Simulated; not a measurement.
## SiF3 (trifluorosilyl): the energy, rung by rung

The species is SiF3 (4 atoms), meant as a doublet with charge 0. SMILES: `F[Si](F)F`. Geometry: relaxed at PBE0-D4/def2-TZVP.

```xyz
4

F     0.7849   -0.5070    1.1517
Si   -0.2828    0.2131    0.2343
F    -0.9943   -0.8922   -0.6443
F     0.4922    1.1862   -0.7416
```

Quantity: the energy change with the F1–Si2 bond stretched from 1.581 to 3.162 Å, in eV. The values are calculated.

| level | kind | program | value (eV) | less FCI/STO-3G | CPU time (all runs) |
| --- | --- | --- | --- | --- | --- |
| UHF/STO-3G | Hartree–Fock | unnamed code | 1.75 | -0.06 | 1.6 s |
| UBLYP/STO-3G | GGA | unnamed code | 3.08 | +1.27 | 6.8 s |
| UPBE/STO-3G | GGA | unnamed code | 3.20 | +1.39 | 6.2 s |
| U-r2SCAN/STO-3G | meta-GGA | unnamed code | 3.08 | +1.27 | 19 s |
| U-r2SCAN0/STO-3G | hybrid meta-GGA | unnamed code | 2.90 | +1.09 | 23 s |
| U-wB97X/STO-3G | range-separated hybrid | unnamed code | 2.93 | +1.12 | 51 s |
| UB2PLYP/STO-3G | double hybrid | unnamed code | 2.49 | +0.68 | 10 s |
| RPA@PBE/STO-3G | RPA | unnamed code | 1.43 | -0.38 | 7.9 s |
| UCCSD/STO-3G | coupled cluster or CI | unnamed code | 1.86 | +0.05 | 3.3 s |
| FCI/STO-3G | exact in the basis | unnamed code | 1.81 | 0.00 | 21 s |

FCI/STO-3G is exact within its basis and frozen core, so for wave-function methods in that basis the difference is their error; functionals converge differently with the basis, so for them it is only a difference. The first shape isn't each level's own minimum. The values span 1.43 to 3.20 eV. All rows use very small basis sets, so even the best lies far from the true value. Times are those of the runs behind each value, whatever else they computed, on shared processors: orders of magnitude only.

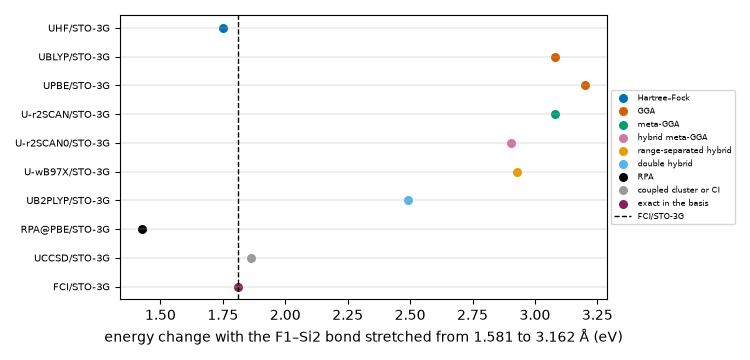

The values of the table, level by level.

Hardware used for the timed runs behind this: one thread of Intel Xeon Platinum 8375C (Ice Lake). The hosts were shared, and the program was a development build.
